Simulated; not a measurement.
# Plane spacings at the Ag(111) surface

A slab of four planes of Ag, cut to show its Ag(111) face. The atoms were relaxed with PBE. Deeper planes are drawn paler.

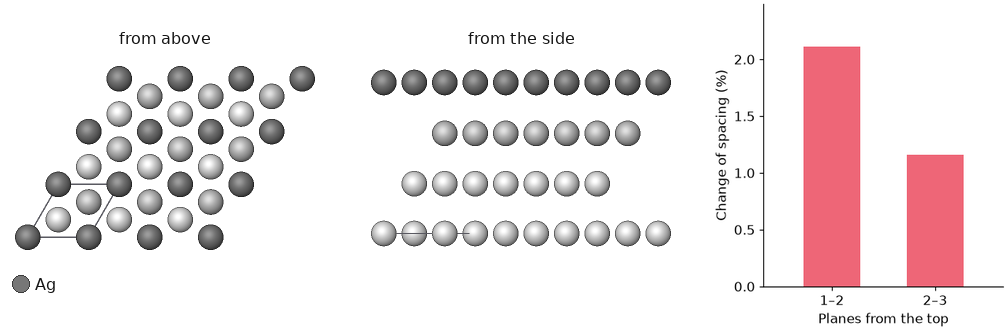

Before relaxing, all planes stood 2.361 Å apart, as in the crystal. The two lowest planes were held in place. The outermost spacing grows to 2.411 Å, by 2.1 %, and the one below it grows by 1.2 %. A surface atom has nine nearest neighbours, an atom inside the crystal twelve. The slab is thin and keeps the crystal's measured lattice constant in the plane, not the one that PBE would give, so the percentages describe this slab better than a thick crystal.

Measured cost: 22 s on 4 threads of Intel Xeon Platinum 8259CL at 2.50GHz (Skylake/Cascade Lake), shared host (relaxation of atoms, PBE, Ag, 4 atoms, k-mesh 12×12×1, cutoff 420 eV).
